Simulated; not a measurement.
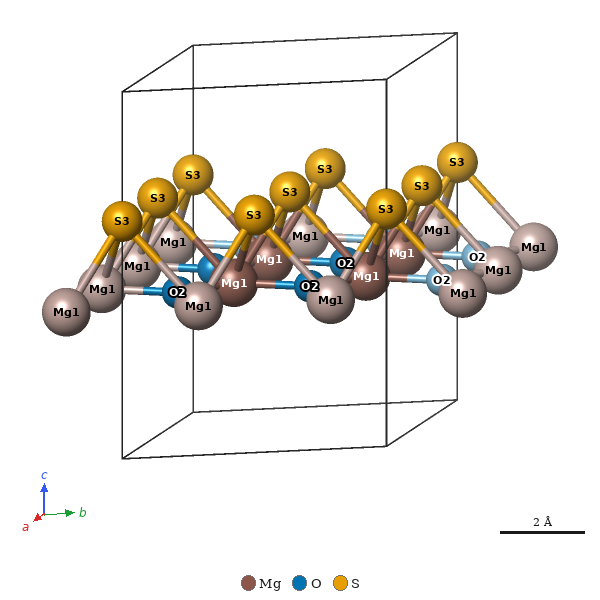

Fig. 1: The input geometry (ball-and-stick view of the 2 × 2 repeat of the cell, with the vacuum cut short, seen slightly off an axis; neighbours outside the cell are drawn fainter; atoms are numbered from 1 in the order of the input). An atom can appear more than once, as a periodic image.

Run report: MgSO, geometry relaxation (part 1 of 2)

- system: MgSO (slab, 3 atoms in the cell)
- method: DFT PBE+D3(BJ), scalar-relativistic, plane waves, PAW, PAW set soft_1, spin-polarised

The input holds or restrains some coordinates. Forces given for the steps count only the free coordinates. Figures and captions count atoms from 1; the log counts them from 0 in places.

## The input
```yaml
crystal:
  lattice:
    - [3.2945171183, 0.0, 0.0]
    - [-1.6472585592, 2.8531355176, 0.0]
    - [0.0, 0.0, 15.5]
  atoms:
    - { symbol: Mg, position: [0.3333333333, 0.6666666667, 0.2580645161] }
    - { symbol: O, position: [0.6666666667, 0.3333333333, 0.2580645161] }
    - { symbol: S, position: [1.0, 1.0, 0.3857778404], spin: 2.0 }
basis:
  ecutwfc: 420
kpoints:
  mp_grid: { grid: [9, 9, 1] }
hamiltonian:
  xc: pbe
  pseudopotentials: { kind: paw, paw: { folder: soft_1 } }
  dispersion: d3bj
scf:
  occupations: { method: gaussian, width: 0.05 }
output:
  forces: true
  eigenvalues: true
  populations: true
magnetization:
  spin_polarized: true
relax:
  adjacent_minimum: "off"
  f_tol: 0.025
  max_steps: 16
  constraints: [{ sites: [0, 1] }, { sites: [2], fix: xy }]
efield:
  axis: 3
  dipole_correction: true
  ramp_width: 0.04
```

Command:
```bash
dft run input.yaml --threads 1 --pin off --max-ram 3072MiB --backend cpu --events-out ev --progress --plain --runs-dir out
```

## What the program printed
```
Engine: dft, aarch64-unknown-linux-gnu
Pseudopotentials: kind: paw
Pseudopotential: Mg, paw, valence charge 10, recommended cutoff 420 eV (normal), [file]
Pseudopotential: O, paw, valence charge 6, recommended cutoff 420 eV (normal), [file]
Pseudopotential: S, paw, valence charge 6, recommended cutoff 420 eV (normal), [file]
Functional definition: PBE
  parameter kappa = 0.804
  parameter beta = 0.06672455060314922
  exchange = pbe_x(kappa = kappa, mu = beta*pi^2/3)
  correlation = pbe_c(beta = beta)
Crystal: 3 atoms, lattice volume = 145.695 Å³
Basis set: ecut = 420 eV, 2907 PW (Γ), exchange–correlation on 48×48×216 points (8 copies of the dense FFT grid, shifted against one another)
Bands: 16, of which v1, the nominal top of the filled ones, is band 11 counted from 1 (10 counted from 0)
Symmetry: 6 space group operations
k-points: 12 of 81 (time reversal used)
Non-local potential: Mg, projectors of the file, l = 0: 3, l = 1: 2, l = 2: 1
Non-local potential: O, projectors of the file, l = 0: 2, l = 1: 2, l = 2: 1
Non-local potential: S, projectors of the file, l = 0: 2, l = 1: 2, l = 2: 1
PAW form: soft (Blöchl's): semilocal exchange-correlation on the pseudo side does not see the compensation charge
PAW one-centre angular grid: Mg, 110 points (default); XC on 64 Gauss nodes
PAW one-centre angular grid: O, 110 points (default); XC on 64 Gauss nodes
PAW one-centre angular grid: S, 110 points (default); XC on 64 Gauss nodes
Initial density: superposition of atomic densities (neutral atoms: chi_scale 0, normalization atom)
Starting moments: Σ|m| = 2 μB on 1 of 3 sites
Initial wavefunctions: pseudopotential atomic-orbital guess
Functional: x = pbe(κ = 0.804, μ = 0.2195149727645171), c = pbe(β = 0.06672455060314922)
SCF iter   1: F=—  HF=-3396.374229 eV  |F-HF|=—  |Δ(HF+E_count)|=         —  Δρ=4.40e-2 (↑4.40e-2 ↓3.93e-2)  dr2=1.28e1  dr2_m=5.85e-2  M=1.509 μB ∫|m|=1.511 μB  β_m=0.30  ethr=3.10e-3  p=-0.000 e·Å  D=-3.42e-6 V/Å  ΔV_dip=0.00 eV  dr2_dipole=9.32e-2  V_vac-E_F(+/−)=7.09/7.09 eV  ⟨swp⟩=8.2  Hψ=2681  notcnv=0
efield: sawtooth ramp at fractional position 0.8019 (placed from the atoms, in the widest stretch of the axis that holds none; the zero of the levels goes with the place), width 0.0400; the density the first Hamiltonian is built on has a dipole p = -0.000 e·Å; the dipole correction subtracts the counter field D = -3.42e-6 V/Å, which shifts the + side's vacuum level by +0.00 eV against the − side's; the planar-averaged density in the ramp window peaks in size at 7.0e-6 e/Å³
preconditioner: auto → none  [insulator: Δε(μ)=0.092 eV  Ē_g=11.520 eV  σ=0.050 eV  W_gap=0.63  n_scr=8 (ndim 8)  ℏωp=10.7 eV  f_vac=0.610  D(μ)=2.53/eV (n_scr^D=8)  ε∞_Penn≈1.9]
SCF iter   2: F=—  HF=-3393.984064 eV  |F-HF|=—  |Δ(HF+E_count)|=    2.39e0  Δρ=3.97e-2 (↑1.54e-2 ↓3.97e-2)  dr2=8.90e0  dr2_m=2.79e-1  M=1.493 μB ∫|m|=1.500 μB  β_m=0.30  ethr=3.10e-3  p=0.116 e·Å  D=1.44e-1 V/Å  ΔV_dip=-2.24 eV  dr2_dipole=2.13e0  V_vac-E_F(+/−)=4.84/7.08 eV  ⟨swp⟩=3.9  Hψ=1068  notcnv=0  defer=16  κ⁻¹=1.0e0(r=1)
preconditioner: auto → LDOS  [metal: Δε(μ)=0.015 eV  Ē_g=11.447 eV  σ=0.050 eV  W_gap=0.17  n_scr=8 (ndim 8)  ℏωp=11.5 eV  f_vac=0.622  D(μ)=6.24/eV (n_scr^D=66)]
spin=Collinear: LDOS preconditioning applied to the charge; magnetization (m = ρ↑ − ρ↓) channel mixes plain (no charge-response kernel on spin).
SCF iter   3: F=—  HF=-3393.676288 eV  |F-HF|=—  |Δ(HF+E_count)|=   3.08e-1  Δρ=1.70e-2 (↑1.70e-2 ↓1.25e-2)  dr2=1.90e0  dr2_m=1.94e-2  M=1.654 μB ∫|m|=1.656 μB  β_m=0.30  ethr=3.10e-3  p=0.033 e·Å  D=4.14e-2 V/Å  ΔV_dip=-0.64 eV  dr2_dipole=1.51e-2  V_vac-E_F(+/−)=6.29/6.93 eV  ⟨swp⟩=3.0  Hψ=915  notcnv=0  defer=12  κ⁻¹=4.8e-3(r=2)
SCF iter   4: F=—  HF=-3393.551033 eV  |F-HF|=—  |Δ(HF+E_count)|=   1.25e-1  Δρ=2.95e-2 (↑7.07e-3 ↓2.95e-2)  dr2=3.88e0  dr2_m=2.30e-1  M=1.945 μB ∫|m|=1.949 μB  β_m=0.30  ethr=3.10e-3  p=0.003 e·Å  D=3.44e-3 V/Å  ΔV_dip=-0.05 eV  dr2_dipole=7.62e-1  V_vac-E_F(+/−)=5.49/5.55 eV  ⟨swp⟩=2.8  Hψ=879  notcnv=0  defer=14  κ⁻¹=1.4e-3(r=3)
SCF iter   5: F=—  HF=-3393.216822 eV  |F-HF|=—  |Δ(HF+E_count)|=   3.34e-1  Δρ=5.36e-3 (↑4.02e-3 ↓5.36e-3)  dr2=1.74e-1  dr2_m=1.25e-2  M=1.701 μB ∫|m|=1.709 μB  β_m=0.30  ethr=3.10e-3  p=-0.066 e·Å  D=-8.23e-2 V/Å  ΔV_dip=1.28 eV  dr2_dipole=5.09e-2  V_vac-E_F(+/−)=6.03/4.76 eV  ⟨swp⟩=2.5  Hψ=742  notcnv=0  defer=13  κ⁻¹=2.1e-4(r=4)
SCF iter   6: F=—  HF=-3393.244410 eV  |F-HF|=—  |Δ(HF+E_count)|=   2.76e-2  Δρ=5.76e-3 (↑2.57e-3 ↓5.76e-3)  dr2=2.22e-1  dr2_m=8.74e-3  M=1.699 μB ∫|m|=1.709 μB  β_m=0.30  ethr=7.93e-4  p=-0.090 e·Å  D=-1.11e-1 V/Å  ΔV_dip=1.73 eV  dr2_dipole=4.47e-2  V_vac-E_F(+/−)=6.04/4.32 eV  ⟨swp⟩=2.5  Hψ=528  notcnv=0  defer=14  κ⁻¹=6.0e-5(r=5)
SCF iter   7: F=—  HF=-3393.247794 eV  |F-HF|=—  |Δ(HF+E_count)|=   3.38e-3  Δρ=3.10e-3 (↑1.71e-3 ↓3.10e-3)  dr2=7.70e-2  dr2_m=3.21e-3  M=1.638 μB ∫|m|=1.650 μB  β_m=0.30  ethr=7.93e-4  p=-0.107 e·Å  D=-1.33e-1 V/Å  ΔV_dip=2.06 eV  dr2_dipole=1.57e-2  V_vac-E_F(+/−)=6.13/4.06 eV  ⟨swp⟩=2.4  Hψ=488  notcnv=0  defer=14  κ⁻¹=3.5e-6(r=6)
SCF iter   8: F=—  HF=-3393.244495 eV  |F-HF|=—  |Δ(HF+E_count)|=   3.30e-3  Δρ=1.54e-3 (↑1.50e-3 ↓1.54e-3)  dr2=1.84e-3  dr2_m=2.67e-3  M=1.594 μB ∫|m|=1.608 μB  β_m=0.30  ethr=3.50e-4  p=-0.130 e·Å  D=-1.61e-1 V/Å  ΔV_dip=2.49 eV  dr2_dipole=8.49e-6  V_vac-E_F(+/−)=6.23/3.74 eV  ⟨swp⟩=3.3  Hψ=571  notcnv=0  defer=14  κ⁻¹=6.3e-7(r=7)
SCF iter   9: F=—  HF=-3393.248800 eV  |F-HF|=—  |Δ(HF+E_count)|=   4.31e-3  Δρ=1.70e-3 (↑1.27e-3 ↓1.70e-3)  dr2=1.47e-2  dr2_m=1.86e-3  M=1.583 μB ∫|m|=1.597 μB  β_m=0.30  ethr=8.35e-6  p=-0.118 e·Å  D=-1.46e-1 V/Å  ΔV_dip=2.27 eV  dr2_dipole=2.79e-3  V_vac-E_F(+/−)=6.18/3.91 eV  ⟨swp⟩=2.8  Hψ=807  notcnv=0  defer=15  κ⁻¹=5.7e-7(r=8)
SCF iter  10: F=—  HF=-3393.248809 eV  |F-HF|=—  |Δ(HF+E_count)|=   9.30e-6  Δρ=1.20e-3 (↑1.20e-3 ↓1.17e-3)  dr2=9.99e-4  dr2_m=1.80e-3  M=1.556 μB ∫|m|=1.570 μB  β_m=0.30  ethr=8.35e-6  p=-0.123 e·Å  D=-1.53e-1 V/Å  ΔV_dip=2.37 eV  dr2_dipole=2.35e-4  V_vac-E_F(+/−)=6.20/3.82 eV  ⟨swp⟩=2.6  Hψ=651  notcnv=0  defer=15  κ⁻¹=1.4e-7(r=8)
SCF iter  11: F=—  HF=-3393.249963 eV  |F-HF|=—  |Δ(HF+E_count)|=   1.15e-3  Δρ=1.10e-3 (↑1.10e-3 ↓1.08e-3)  dr2=1.12e-4  dr2_m=1.58e-3  M=1.538 μB ∫|m|=1.553 μB  β_m=0.30  ethr=4.54e-6  p=-0.127 e·Å  D=-1.58e-1 V/Å  ΔV_dip=2.44 eV  dr2_dipole=2.76e-5  V_vac-E_F(+/−)=6.20/3.76 eV  ⟨swp⟩=2.1  Hψ=601  notcnv=0  defer=15  κ⁻¹=2.6e-7(r=8)
SCF iter  12: F=—  HF=-3393.251064 eV  |F-HF|=—  |Δ(HF+E_count)|=   1.10e-3  Δρ=9.83e-4 (↑9.53e-4 ↓9.83e-4)  dr2=5.32e-4  dr2_m=1.20e-3  M=1.528 μB ∫|m|=1.542 μB  β_m=0.30  ethr=5.08e-7  p=-0.127 e·Å  D=-1.58e-1 V/Å  ΔV_dip=2.45 eV  dr2_dipole=1.19e-4  V_vac-E_F(+/−)=6.20/3.75 eV  ⟨swp⟩=2.2  Hψ=622  notcnv=0  defer=15  κ⁻¹=1.3e-7(r=8)
SCF iter  13: F=—  HF=-3393.251739 eV  |F-HF|=—  |Δ(HF+E_count)|=   6.75e-4  Δρ=7.78e-4 (↑7.72e-4 ↓7.78e-4)  dr2=1.99e-5  dr2_m=8.00e-4  M=1.522 μB ∫|m|=1.536 μB  β_m=0.30  ethr=5.08e-7  p=-0.125 e·Å  D=-1.56e-1 V/Å  ΔV_dip=2.41 eV  dr2_dipole=1.96e-6  V_vac-E_F(+/−)=6.19/3.78 eV  ⟨swp⟩=2.1  Hψ=598  notcnv=0  defer=15  κ⁻¹=1.4e-6(r=8)
SCF iter  14: F=—  HF=-3393.252255 eV  |F-HF|=—  |Δ(HF+E_count)|=   5.16e-4  Δρ=6.45e-4 (↑6.40e-4 ↓6.45e-4)  dr2=3.35e-5  dr2_m=5.47e-4  M=1.517 μB ∫|m|=1.532 μB  β_m=0.30  ethr=7.10e-8  p=-0.125 e·Å  D=-1.56e-1 V/Å  ΔV_dip=2.41 eV  dr2_dipole=5.27e-6  V_vac-E_F(+/−)=6.19/3.78 eV  ⟨swp⟩=12.3  Hψ=2434  notcnv=0  κ⁻¹=1.0e-6(r=8)
SCF iter  15: F=—  HF=-3393.252607 eV  |F-HF|=—  |Δ(HF+E_count)|=   3.51e-4  Δρ=5.24e-4 (↑5.24e-4 ↓5.09e-4)  dr2=6.23e-7  dr2_m=3.56e-4  M=1.514 μB ∫|m|=1.529 μB  β_m=1.20  ethr=7.10e-8  p=-0.125 e·Å  D=-1.55e-1 V/Å  ΔV_dip=2.40 eV  dr2_dipole=3.56e-8  V_vac-E_F(+/−)=6.18/3.78 eV  ⟨swp⟩=6.8  Hψ=2058  notcnv=0
Mixer restart at iter 15: flushing history
spin-set hold released at iteration 15 (site moments' squared step at or under half its running peak, from the soft ceiling on): the magnetisation degrees of freedom join the quasi-Newton model from the next iteration; the mixer history was flushed
SCF iter  16: F=—  HF=-3393.253258 eV  |F-HF|=—  |Δ(HF+E_count)|=   6.52e-4  Δρ=1.84e-4 (↑6.72e-5 ↓1.84e-4)  dr2=2.62e-5  dr2_m=1.89e-5  M=1.508 μB ∫|m|=1.523 μB  β_m=0.34  ethr=2.83e-9  p=-0.125 e·Å  D=-1.55e-1 V/Å  ΔV_dip=2.40 eV  dr2_dipole=5.70e-7  V_vac-E_F(+/−)=6.18/3.78 eV  ⟨swp⟩=10.7  Hψ=2096  notcnv=0
density mixer auto → msr1: a metal under ldos (density of states about μ 1.41 of a free-electron gas's, 8 screened modes)
SCF iter  17: F=—  HF=-3393.253267 eV  |F-HF|=—  |Δ(HF+E_count)|=   8.83e-6  Δρ=1.06e-4 (↑2.90e-5 ↓1.06e-4)  dr2=1.31e-5  dr2_m=4.88e-6  M=1.508 μB ∫|m|=1.523 μB  β_m=0.65  ethr=2.83e-9  p=-0.125 e·Å  D=-1.55e-1 V/Å  ΔV_dip=2.40 eV  dr2_dipole=5.52e-7  V_vac-E_F(+/−)=6.18/3.78 eV  ⟨swp⟩=4.1  Hψ=1709  notcnv=0
SCF iter  18: F=—  HF=-3393.253263 eV  |F-HF|=—  |Δ(HF+E_count)|=   4.56e-6  Δρ=2.46e-5 (↑1.17e-5 ↓2.46e-5)  dr2=1.00e-6  dr2_m=3.52e-7  M=1.508 μB ∫|m|=1.523 μB  β_m=0.83  ethr=2.83e-9  p=-0.124 e·Å  D=-1.54e-1 V/Å  ΔV_dip=2.39 eV  dr2_dipole=1.71e-7  V_vac-E_F(+/−)=6.17/3.78 eV  ⟨swp⟩=7.2  Hψ=1682  notcnv=0
SCF iter  19: F=-3393.253263 eV  HF=-3393.253263 eV  |F-HF|=5.66e-8  |Δ(HF+E_count)|=   4.71e-7  Δρ=3.06e-6 (↑2.57e-6 ↓3.06e-6)  dr2=2.76e-8  dr2_m=8.80e-9  M=1.508 μB ∫|m|=1.523 μB  ethr=2.83e-9  p=-0.124 e·Å  D=-1.54e-1 V/Å  ΔV_dip=2.39 eV  dr2_dipole=8.02e-9  V_vac-E_F(+/−)=6.17/3.78 eV  ⟨swp⟩=6.3  Hψ=1550  notcnv=0
SCF 1 converged in 19 iterations: F = -3393.253263 eV  dr2 = 2.76e-8
  greatest PAW one-centre occupation: 1.000 electrons in one spin orbital (limit 2), on the Mg atom at site 0 (counted from 0), in its partial waves of l = 1
relax step   1: F+E_penalty+E_count = -3393.25326307 eV  Δ(F+E_penalty+E_count) = +0.000e0 eV  max|allowed force component| = 1.377e0 eV/Å  Δτ_max = 0.0000 Å  (19 SCF iters, dr2 threshold 1.56e-5 eV, accepted)
Initial density: handed on by an earlier stage of this run
Starting moments: Σ|m| = 2 μB on 1 of 3 sites; this step starts from the density that it was given
Initial wavefunctions: those handed on with the density
iter 1 solved again at ethr=1.62e-4 eV; its pass at ethr=3.10e-3 eV (dr2=3.57e-2 eV) is discarded
SCF iter   1: F=—  HF=-3393.440034 eV  |F-HF|=—  |Δ(HF+E_count)|=         —  Δρ=3.71e-3 (↑2.32e-3 ↓3.71e-3)  dr2=3.27e-2  dr2_m=1.00e-2  M=1.483 μB ∫|m|=1.509 μB  β_m=1.20  ethr=1.62e-4  p=-0.124 e·Å  D=-1.54e-1 V/Å  ΔV_dip=2.39 eV  dr2_dipole=4.17e-3  V_vac-E_F(+/−)=6.16/3.77 eV  ⟨swp⟩=1.8  Hψ=2055  notcnv=0  defer=14
efield: sawtooth ramp at fractional position 0.8019 (handed on by an earlier solve), width 0.0400; the density the first Hamiltonian is built on has a dipole p = -0.124 e·Å; the dipole correction subtracts the counter field D = -1.54e-1 V/Å, which shifts the + side's vacuum level by +2.39 eV against the − side's; the planar-averaged density in the ramp window peaks in size at 7.3e-6 e/Å³
preconditioner: auto → none  [insulator: Δε(μ)=0.071 eV  Ē_g=11.136 eV  σ=0.050 eV  W_gap=0.69  n_scr=8 (ndim 8)  ℏωp=11.5 eV  f_vac=0.625  D(μ)=1.05/eV (n_scr^D=4)  ε∞_Penn≈2.1]
SCF iter   2: F=—  HF=-3393.455783 eV  |F-HF|=—  |Δ(HF+E_count)|=   1.57e-2  Δρ=3.31e-3 (↑9.81e-4 ↓3.31e-3)  dr2=4.89e-2  dr2_m=3.03e-3  M=1.506 μB ∫|m|=1.524 μB  β_m=1.20  ethr=1.49e-4  p=-0.100 e·Å  D=-1.24e-1 V/Å  ΔV_dip=1.92 eV  dr2_dipole=1.10e-2  V_vac-E_F(+/−)=6.05/4.14 eV  ⟨swp⟩=3.3  Hψ=744  notcnv=0  defer=14  κ⁻¹=1.0e0(r=1)
density mixer auto → broyden: gapped, with few screened modes (density of states about μ 1.38 of a free-electron gas's, 8 screened modes)
SCF iter   3: F=—  HF=-3393.449962 eV  |F-HF|=—  |Δ(HF+E_count)|=   5.82e-3  Δρ=5.85e-4 (↑5.50e-4 ↓5.85e-4)  dr2=1.87e-3  dr2_m=6.49e-5  M=1.501 μB ∫|m|=1.520 μB  β_m=1.20  ethr=1.49e-4  p=-0.118 e·Å  D=-1.46e-1 V/Å  ΔV_dip=2.27 eV  dr2_dipole=3.37e-5  V_vac-E_F(+/−)=6.16/3.89 eV  ⟨swp⟩=2.3  Hψ=662  notcnv=0  defer=14  κ⁻¹=1.1e-2(r=2)
SCF iter   4: F=—  HF=-3393.450175 eV  |F-HF|=—  |Δ(HF+E_count)|=   2.13e-4  Δρ=3.36e-4 (↑3.32e-4 ↓3.36e-4)  dr2=5.40e-4  dr2_m=2.59e-6  M=1.503 μB ∫|m|=1.522 μB  β_m=1.20  ethr=8.50e-6  p=-0.117 e·Å  D=-1.46e-1 V/Å  ΔV_dip=2.26 eV  dr2_dipole=3.14e-6  V_vac-E_F(+/−)=6.16/3.91 eV  ⟨swp⟩=1.9  Hψ=504  notcnv=0  defer=14  κ⁻¹=1.3e-3(r=3)
SCF iter   5: F=—  HF=-3393.450333 eV  |F-HF|=—  |Δ(HF+E_count)|=   1.58e-4  Δρ=1.62e-4 (↑1.44e-4 ↓1.62e-4)  dr2=9.67e-5  dr2_m=8.85e-7  M=1.503 μB ∫|m|=1.521 μB  β_m=1.20  ethr=2.45e-6  p=-0.117 e·Å  D=-1.45e-1 V/Å  ΔV_dip=2.25 eV  dr2_dipole=4.66e-6  V_vac-E_F(+/−)=6.15/3.90 eV  ⟨swp⟩=2.1  Hψ=494  notcnv=0  defer=14  κ⁻¹=3.9e-4(r=4)
SCF iter   6: F=-3393.450391 eV  HF=-3393.450387 eV  |F-HF|=3.92e-6  |Δ(HF+E_count)|=   5.34e-5  Δρ=4.95e-5 (↑4.55e-5 ↓4.95e-5)  dr2=6.85e-6  dr2_m=2.09e-7  M=1.503 μB ∫|m|=1.521 μB  ethr=4.39e-7  p=-0.117 e·Å  D=-1.45e-1 V/Å  ΔV_dip=2.26 eV  dr2_dipole=1.33e-7  V_vac-E_F(+/−)=6.14/3.89 eV  ⟨swp⟩=10.4  Hψ=2004  notcnv=0
SCF 2 converged in 6 iterations: F = -3393.450391 eV  dr2 = 6.85e-6
[... from here on the iterations of each SCF are left out, up to the last one ...]
relax step   2: F+E_penalty+E_count = -3393.45039073 eV  Δ(F+E_penalty+E_count) = -1.971e-1 eV  max|allowed force component| = 6.951e-1 eV/Å  Δτ_max = 0.1950 Å  (6 SCF iters, dr2 threshold 1.00e-4 eV, accepted)
efield: sawtooth ramp at fractional position 0.8019 (handed on by an earlier solve), width 0.0400; the density the first Hamiltonian is built on has a dipole p = -0.117 e·Å; the dipole correction subtracts the counter field D = -1.45e-1 V/Å, which shifts the + side's vacuum level by +2.26 eV against the − side's; the planar-averaged density in the ramp window peaks in size at 7.3e-6 e/Å³
preconditioner: auto → LDOS  [metal: Δε(μ)=0.048 eV  Ē_g=11.036 eV  σ=0.050 eV  W_gap=0.48  n_scr=8 (ndim 8)  ℏωp=11.5 eV  f_vac=0.613  D(μ)=2.75/eV (n_scr^D=8)]
spin=Collinear: LDOS preconditioning applied to the charge; magnetization (m = ρ↑ − ρ↓) channel mixes plain (no charge-response kernel on spin).
density mixer auto → msr1: a metal under ldos (density of states about μ 1.32 of a free-electron gas's, 8 screened modes)
SCF 3 converged in 8 iterations: F = -3393.543553 eV  dr2 = 4.58e-7
relax step   3: F+E_penalty+E_count = -3393.54355283 eV  Δ(F+E_penalty+E_count) = -9.316e-2 eV  max|allowed force component| = 3.123e-1 eV/Å  Δτ_max = 0.1950 Å  (8 SCF iters, dr2 threshold 3.02e-5 eV, accepted)
efield: sawtooth ramp at fractional position 0.8019 (handed on by an earlier solve), width 0.0400; the density the first Hamiltonian is built on has a dipole p = -0.108 e·Å; the dipole correction subtracts the counter field D = -1.34e-1 V/Å, which shifts the + side's vacuum level by +2.08 eV against the − side's; the planar-averaged density in the ramp window peaks in size at 7.3e-6 e/Å³
preconditioner: auto → LDOS  [metal: Δε(μ)=0.043 eV  Ē_g=10.962 eV  σ=0.050 eV  W_gap=0.42  n_scr=8 (ndim 8)  ℏωp=11.5 eV  f_vac=0.600  D(μ)=3.67/eV (n_scr^D=10)]
spin=Collinear: LDOS preconditioning applied to the charge; magnetization (m = ρ↑ − ρ↓) channel mixes plain (no charge-response kernel on spin).
density mixer auto → msr1: a metal under ldos (density of states about μ 1.32 of a free-electron gas's, 8 screened modes)
SCF 4 converged in 8 iterations: F = -3393.586637 eV  dr2 = 6.27e-7
```

Time and hardware: the PBE+D3(BJ) relaxation behind this (3 atoms in its input) took 43 s of wall time on one thread of Arm Neoverse V2, with a peak memory of 0.38 GiB. The host was shared, and the program was a development build.
